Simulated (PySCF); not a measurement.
Run report: C$_{5}$H$_{11}$NSi, excited-state calculation

C$_{5}$H$_{11}$NSi, SMILES C=CC(=C)CN[SiH3], computed with TDA PBE0/def2-SVPD, vertical, gas phase, core orbitals frozen in the response (PySCF 2.14.0).

The run did not end well. The geometry comes from this level: GFN2-xTB.

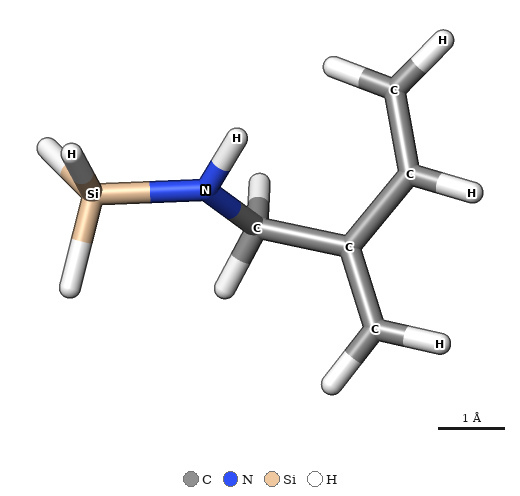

Figure 1. The input geometry (stick view, seen on its broad side).

## Input file
```
{"job": {"kind": "uv", "xc": "PBE0", "basis": "def2-SVPD", "nstates": 12, "ntriplets": 0, "tda": true, "max_iter": 3, "scf": {"aux": "def2-universal-jfit", "max_cycle": 86}}, "charge": 0, "multiplicity": 1}
C     -1.781070    -1.607682     0.662625
C     -1.947381    -0.294054     0.553930
C     -1.087309     0.632166    -0.171454
C     -1.414225     1.920663    -0.260991
C      0.190801     0.110114    -0.777231
N      1.170729    -0.152606     0.255480
Si     2.861455    -0.181259    -0.025784
H     -0.965268    -2.136304     0.198846
H     -2.474419    -2.213786     1.221001
H     -2.799770     0.168848     1.036143
H     -2.312472     2.310848     0.188645
H     -0.798303     2.627363    -0.789488
H      0.614262     0.857356    -1.450835
H     -0.022725    -0.790243    -1.374094
H      0.789065    -0.731291     0.988029
H      3.441733    -0.394878     1.296783
H      3.202538     1.114798    -0.614681
H      3.323602    -1.233735    -0.948581
```

The first line tells a small driver script what to run in PySCF; the rest is the geometry in Å.

Run as:
```bash
OMP_NUM_THREADS=1 python <driver script> task.json out
```

## Log
```
final grid: 138056 points
cycle   1  E = -540.1908682227  dE =  6.446e-01  |g| = 4.261e-01  |ddm| = 7.204e+00
cycle   2  E = -540.1735699007  dE =  1.730e-02  |g| = 5.136e-01  |ddm| = 1.702e+00
cycle   3  E = -540.2358036603  dE = -6.223e-02  |g| = 8.331e-02  |ddm| = 9.118e-01
cycle   4  E = -540.2372525103  dE = -1.449e-03  |g| = 2.736e-02  |ddm| = 1.830e-01
cycle   5  E = -540.2374269651  dE = -1.745e-04  |g| = 8.358e-03  |ddm| = 5.547e-02
cycle   6  E = -540.2374426529  dE = -1.569e-05  |g| = 3.222e-03  |ddm| = 1.897e-02
cycle   7  E = -540.2374453590  dE = -2.706e-06  |g| = 3.953e-04  |ddm| = 7.136e-03
cycle   8  E = -540.2374453933  dE = -3.426e-08  |g| = 1.634e-04  |ddm| = 1.411e-03
cycle   9  E = -540.2374453997  dE = -6.475e-09  |g| = 6.914e-05  |ddm| = 4.282e-04
cycle  10  E = -540.2374454010  dE = -1.293e-09  |g| = 7.486e-06  |ddm| = 1.714e-04
cycle  11  E = -540.2374454010  dE = -1.751e-11  |g| = 2.645e-06  |ddm| = 3.194e-05
converged SCF energy = -540.2374454010

Static polarisability (au): isotropic 98.626, principal 74.623 103.540 117.716

Singlet excitations
state   eV       nm        f      main configurations
  1   4.6554    266.3   0.00760   H->L 0.81, H-1->L 0.18
  2   5.7185    216.8   0.00806   H->L+1 0.90
  3   6.2227    199.2   0.69139   H-1->L 0.70, H->L 0.15
  4   6.4010    193.7   0.02592   H-1->L+1 0.79
  5   6.6599    186.2   0.02598   H->L+2 0.85
  6   6.7442    183.8   0.01357   H->L+3 0.47, H->L+5 0.27, H->L+4 0.10
  7   6.8988    179.7   0.00170   H->L+5 0.26, H-1->L+2 0.22, H-1->L+3 0.18
  8   6.9714    177.8   0.00960   H-3->L 0.51, H-5->L 0.23, H-2->L 0.19
  9   7.0164    176.7   0.02448   H->L+4 0.66, H->L+5 0.21
 10   7.0945    174.8   0.00415   H->L+3 0.19, H-2->L 0.16, H->L+6 0.14
 11   7.1623    173.1   0.00540   H->L+6 0.41, H-1->L+3 0.27, H->L+3 0.09
 12   7.3151    169.5   0.00207   H->L+7 0.44, H-1->L+2 0.14, H-1->L+3 0.13
```

## What the run reported

| quantity | value |
| --- | --- |
| outcome | not converged |
| total energy | −540.237445 hartree |
| HOMO | −6.68 eV |
| LUMO | −1.00 eV |
| dipole moment | 0.94 D |
| mean polarisability | 98.63 a.u. |
| lowest excitation | 4.66 eV |
| hardware | 1 CPU thread, shared host |
| wall time | 1.8 min |
| peak memory | 0.79 GiB |

Some settings of this run were drawn to be unusual or wrong. The run did not converge. At least one of its steps failed, so the values that rest on that step are not results. Checks after the run noted: response equations did not converge.
